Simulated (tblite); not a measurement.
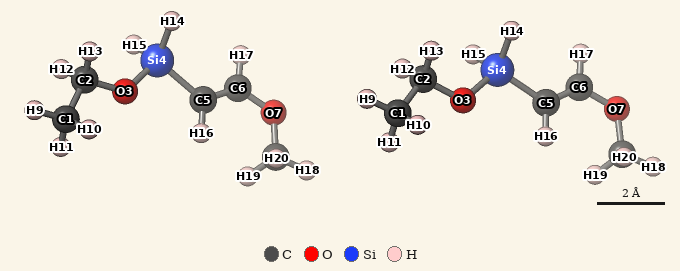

Two geometries of C₅H₁₂O₂Si, drawn at one scale. One is the start of a relaxation, the other its converged end. A ball-and-stick model, seen from a free direction.

The calculation used GFN2-xTB geometry optimisation, gas phase in tblite 0.8.0. 

Question: Which of the two is the end point?

Answer: The left one is the relaxed one. The atom that moves furthest after the best rigid fit is an H atom (0.41 Å). Largest moves by element: H 0.41 Å, C 0.31 Å, O 0.31 Å, Si 0.30 Å. Near-neighbour distances that change, for instance: O–Si 1.673 → 1.622 Å, C–O 1.439 → 1.397 Å, C–Si 1.836 → 1.862 Å, C–O 1.430 → 1.409 Å. Among the angles between lasting bonds that change: C–O–Si 117.2° → 127.7°, O–Si–C 110.6° → 101.1°, Si–C–H 113.2° → 118.3°. The energy falls by 21.7 kJ/mol in 65 geometry steps. Cost: 0.5 s on 1 thread of Arm Neoverse V1, on a shared host.
